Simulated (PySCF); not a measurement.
## Run report: C₄H₁₁NSi, excited-state calculation

- system: C₄H₁₁NSi
- method: TDDFT PBE0/def2-SVPD, vertical, gas phase, core orbitals frozen in the response (PySCF 2.14.0)

The geometry comes from this level: GFN2-xTB.

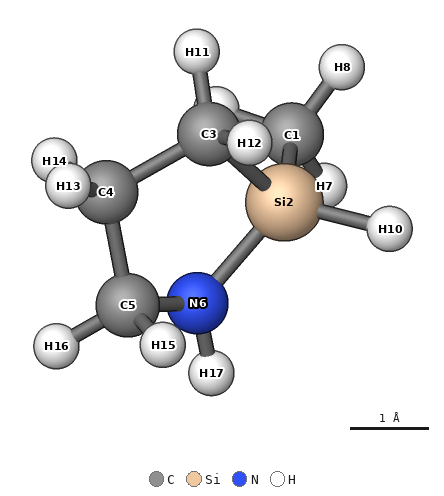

*The structure as given in the input (ball-and-stick view, seen at a tilt; atoms are numbered from 1 in the order of the input).*

Bond lengths as drawn: C–C 1.53 Å, C–H 1.08 to 1.10 Å, C–N 1.45 Å, C–Si 1.89 to 1.90 Å, H–N 1.01 Å, H–Si 1.48 Å and N–Si 1.72 Å.

Input
```
{"job": {"kind": "uv", "xc": "PBE0", "basis": "def2-SVPD", "nstates": 6, "ntriplets": 2}, "charge": 0, "multiplicity": 1}
C      2.170091     0.061916    -1.158032
Si     0.849910     0.650893     0.066096
C     -0.921697     0.852897    -0.603173
C     -1.649405    -0.387175    -0.086043
C     -1.055042    -0.741426     1.273728
N      0.381235    -0.626571     1.119740
H      3.088609    -0.187212    -0.637983
H      2.402884     0.842913    -1.873455
H      1.854342    -0.816718    -1.711105
H      1.294319     1.896426     0.724225
H     -1.004556     0.928442    -1.684525
H     -1.377499     1.749380    -0.184278
H     -2.727235    -0.233503    -0.012936
H     -1.466747    -1.219332    -0.767300
H     -1.437870    -0.054019     2.042039
H     -1.319859    -1.761545     1.569062
H      0.911522    -0.943335     1.914030
```

The first line tells a small driver script what to run in PySCF; the rest is the geometry in Å.

Command:
```bash
OMP_NUM_THREADS=1 python <driver script> task.json out
```

What the program printed
```
coarse grid: 13856 points
cycle   1  E = -502.5842307604  dE =  5.134e-01  |g| = 5.180e-01  |ddm| = 5.456e+00
cycle   2  E = -502.5408614804  dE =  4.337e-02  |g| = 6.718e-01  |ddm| = 1.719e+00
cycle   3  E = -502.6520191018  dE = -1.112e-01  |g| = 6.971e-02  |ddm| = 1.026e+00
cycle   4  E = -502.6529668356  dE = -9.477e-04  |g| = 3.013e-02  |ddm| = 1.429e-01
cycle   5  E = -502.6531823130  dE = -2.155e-04  |g| = 5.165e-03  |ddm| = 4.742e-02
cycle   6  E = -502.6531884522  dE = -6.139e-06  |g| = 1.518e-03  |ddm| = 1.642e-02
final grid: 126848 points
cycle   7  E = -502.7165337882  dE = -2.949e-05  |g| = 8.873e-03  |ddm| = 1.033e-01
cycle   8  E = -502.7165206630  dE =  1.313e-05  |g| = 1.147e-02  |ddm| = 2.759e-02
cycle   9  E = -502.7165542138  dE = -3.355e-05  |g| = 8.103e-04  |ddm| = 1.540e-02
cycle  10  E = -502.7165543564  dE = -1.426e-07  |g| = 2.465e-04  |ddm| = 1.546e-03
cycle  11  E = -502.7165543698  dE = -1.336e-08  |g| = 4.850e-05  |ddm| = 5.012e-04
cycle  12  E = -502.7165543703  dE = -5.020e-10  |g| = 2.099e-05  |ddm| = 1.745e-04
```

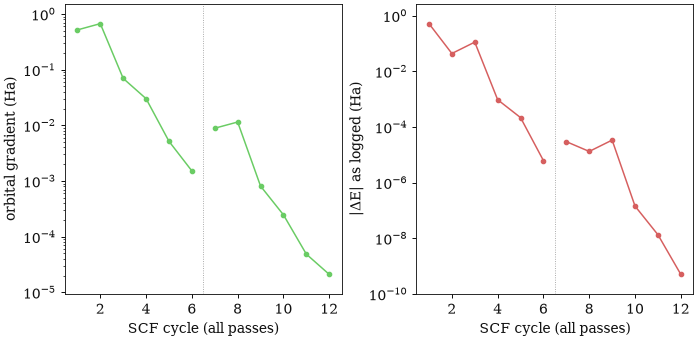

*Convergence of the self-consistent field: orbital gradient and size of the energy change against the SCF cycle. The dotted line marks the change from a coarse to the final integration grid.*

The first 6 cycles use a coarse grid, the final grid takes over at cycle 7, and the field converges after 12 cycles in all.

```
converged SCF energy = -502.7165543703

Static polarisability (au): isotropic 79.466, principal 72.314 75.292 90.792

Singlet excitations
state   eV       nm        f      main configurations
  1   5.8945    210.3   0.00184   H->L 0.88
  2   6.4320    192.8   0.02424   H->L+2 0.92
  3   6.5809    188.4   0.05803   H->L+1 0.90
  4   6.9796    177.6   0.02195   H->L+3 0.93
  5   7.1611    173.1   0.00970   H->L+4 0.82
  6   7.4401    166.6   0.02571   H->L+5 0.86

Triplet excitations (Tamm-Dancoff, eV): 5.6660 6.2252
```

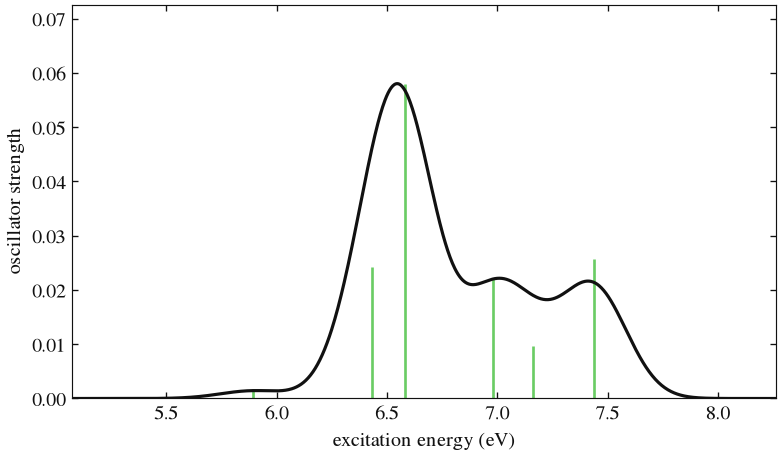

*Computed excitations as sticks (degenerate states added up, dark ones marked on the axis), with a Gaussian envelope of 0.35 eV full width at half maximum, scaled to the tallest.*

Of the 6 states the lowest lies at 5.89 eV (f = 0.002); the strongest line is at 6.58 eV, or 188 nm (f = 0.058).

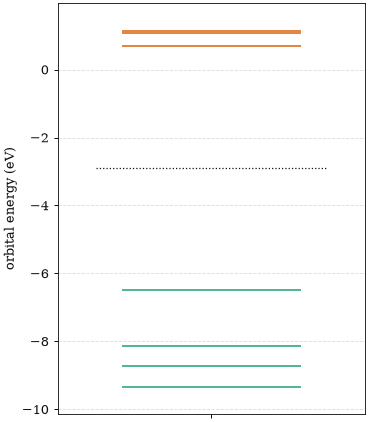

*Orbital energies near the frontier; the dotted line parts filled from empty levels, and levels within 0.02 eV of each other stand side by side.*

Highest filled −6.48 eV, lowest empty 0.69 eV, 7.17 eV apart.

Summary

| quantity | value |
| --- | --- |
| outcome | converged |
| total energy | −502.716554 hartree |
| HOMO | −6.48 eV |
| LUMO | 0.69 eV |
| dipole moment | 0.44 D |
| mean polarisability | 79.47 a.u. |
| lowest singlet excitation | 5.89 eV |
| hardware | 1 CPU thread, shared host |
| wall time | 31 s |
| peak memory | 0.81 GiB |

Hardware used: one thread of Arm Neoverse V2. The machine was shared with other jobs.
